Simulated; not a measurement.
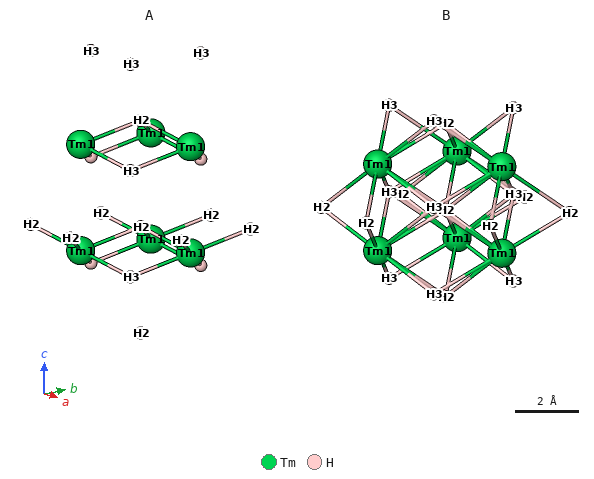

Two geometries of solid TmH2 (a generated structure, set up in P-3m1) (coarse preliminary run), drawn at one scale. One is the start of a relaxation, the other its converged end. Style: ball-and-stick. Shown: the atoms within 4.2 Å of the atom that moves most (axes of the cell of the calculation), slightly off an axis.

Theory: DFT PBE, scalar-relativistic, plane waves, PAW; 4f electrons in the core of a trivalent norm-conserving potential. Settings: plane-wave cutoff 690 eV; k-point mesh 6 × 6 × 6; occupations gaussian; smearing width 0.1 eV; no spin polarisation; cell and atoms relaxed; force threshold 0.04 eV/Å; at most 70 steps.

Which one is relaxed?

Answer. Structure A is the relaxed one. After 8 accepted moves (10 points after the start) the energy has fallen by 458 meV per atom. The largest force component goes from 0.43 to 0.0034 eV/Å. Pressure: −5.29 GPa at the start and 0.14 GPa at the end. At 2 points the geometry stayed and the basis and grid were re-selected for the new cell (energy shift of 9.5 meV per atom at most each time). The largest moves relative to the cell, 0.80 Å, are those of H2 and H3. H2 goes along −c. Tm stays in place. Cell: a = b 4.007 → 3.547 Å (−11.5 %), c 2.783 → 3.417 Å (+22.8 %). Volume −3.8 %. Near-neighbour distances that change, for instance: Tm1–Tm1 2.783 → 3.417 Å, Tm1–H2 2.805 → 3.425 Å, Tm1–Tm1 (another image) 4.007 → 3.547 Å, Tm1–H2 (another image) 2.605 → 2.155 Å. Among the angles between lasting bonds that change: Tm1–H2–Tm1 100.6° → 110.7°, H2–Tm1–H2 100.6° → 110.7°, H2–Tm1–H3 79.4° → 69.3°. The space group stays P-3m1 (No. 164).

Limits of the set-up: the k-point mesh is coarse for a cell with partly filled bands.

Time and hardware: the PBE cell relaxation behind this (3 atoms in its input) took 25 s of wall time on one thread of Arm Neoverse V1, with a peak memory of 0.31 GiB. Command: `dft run input.yaml --threads 1 --pin off --max-ram 2560MiB --backend cpu --events-out ev --progress --plain --runs-dir out`. The host was shared, so the time is rough. The program was a development build.
